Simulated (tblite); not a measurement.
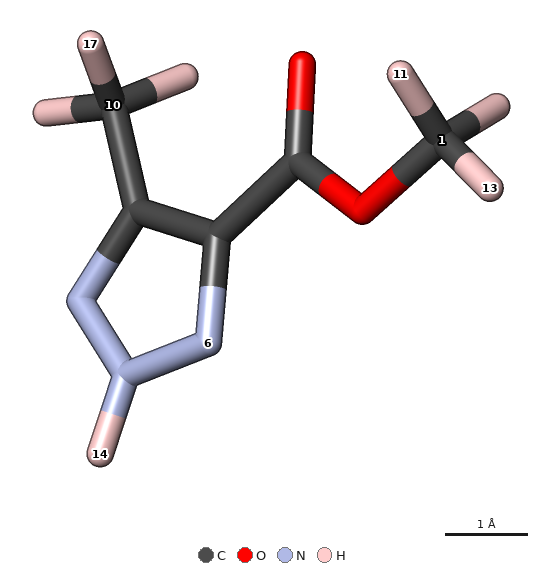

Starting structure of C5H7N3O2. Style: stick. Shown from a free direction.

All numbers below come from GFN2-xTB geometry optimisation, gas phase in tblite 0.8.0.

```xyz
17

C     3.2509    0.0493    0.0240
O     1.9655    0.7014    0.0401
C     0.9133   -0.1616   -0.0002
O     1.0107   -1.3716   -0.0764
C    -0.3883    0.5281    0.0311
N    -0.5386    1.8691    0.0914
N    -1.8658    2.0089    0.0877
N    -2.6109    0.9028    0.0312
C    -1.6756   -0.0635   -0.0162
C    -2.0558   -1.4926   -0.0919
H     3.3672   -0.5106   -0.9079
H     3.3532   -0.6079    0.8945
H     4.0100    0.8257    0.0817
H    -2.2939    2.9255    0.1347
H    -1.6625   -2.0287    0.7695
H    -3.1412   -1.6227   -0.0991
H    -1.6451   -1.9395   -1.0041
```

Where does the relaxation end?

Answer. The energy falls by 13.5 kJ/mol in 23 geometry steps. The atom that moves furthest after the best rigid fit is H13 (0.087 Å). By element the largest moves are H 0.087 Å, N 0.051 Å, O 0.049 Å, C 0.035 Å. Among the contacts that change: N6–N7 1.335 → 1.304 Å, O2–C3 1.361 → 1.335 Å, C1–O2 1.441 → 1.419 Å, N8–C9 1.346 → 1.324 Å. Bond angles that change, for instance: N8–C9–C10 121.1° → 124.1°, N7–N8–C9 102.0° → 104.9°, H11–C1–H12 111.1° → 108.6°.

Step by step:

```json
{"step": "0", "E − E(0), kJ/mol": "0.00"}
{"step": "1", "E − E(0), kJ/mol": "-10.35"}
{"step": "2", "E − E(0), kJ/mol": "-11.37"}
{"step": "3", "E − E(0), kJ/mol": "-11.87"}
{"step": "4", "E − E(0), kJ/mol": "-12.22"}
{"step": "5", "E − E(0), kJ/mol": "-12.72"}
{"step": "6", "E − E(0), kJ/mol": "-12.91"}
{"step": "7", "E − E(0), kJ/mol": "-13.04"}
{"step": "8", "E − E(0), kJ/mol": "-13.11"}
{"step": "9", "E − E(0), kJ/mol": "-13.19"}
{"step": "10", "E − E(0), kJ/mol": "-13.24"}
{"step": "11", "E − E(0), kJ/mol": "-13.29"}
{"step": "12", "E − E(0), kJ/mol": "-13.31"}
{"step": "13", "E − E(0), kJ/mol": "-13.34"}
{"step": "14", "E − E(0), kJ/mol": "-13.36"}
{"step": "15", "E − E(0), kJ/mol": "-13.38"}
{"step": "16", "E − E(0), kJ/mol": "-13.40"}
{"step": "17", "E − E(0), kJ/mol": "-13.42"}
{"step": "18", "E − E(0), kJ/mol": "-13.43"}
{"step": "19", "E − E(0), kJ/mol": "-13.44"}
{"step": "20", "E − E(0), kJ/mol": "-13.45"}
{"step": "21", "E − E(0), kJ/mol": "-13.46"}
{"step": "22", "E − E(0), kJ/mol": "-13.46"}
{"step": "23", "E − E(0), kJ/mol": "-13.46"}
```

The structure at the end:

```xyz
17

C     3.2179    0.0606    0.0261
O     1.9342    0.6649    0.0485
C     0.8993   -0.1766   -0.0062
O     1.0105   -1.3784   -0.0706
C    -0.3905    0.5194    0.0216
N    -0.5436    1.8407    0.0889
N    -1.8352    2.0181    0.0913
N    -2.5628    0.9203    0.0306
C    -1.6835   -0.0679   -0.0158
C    -2.0474   -1.4975   -0.0917
H     3.3512   -0.5135   -0.8936
H     3.3350   -0.6135    0.8778
H     3.9375    0.8732    0.0780
H    -2.2533    2.9361    0.1370
H    -1.6289   -2.0302    0.7602
H    -3.1280   -1.6040   -0.1028
H    -1.6194   -1.9398   -0.9893
```

After the run, drawn alike:

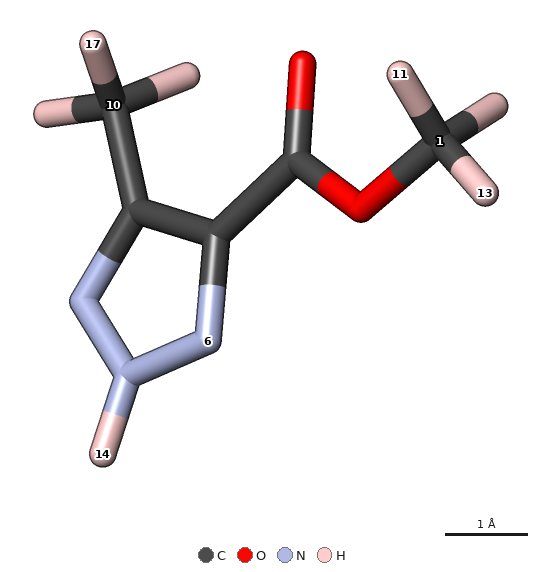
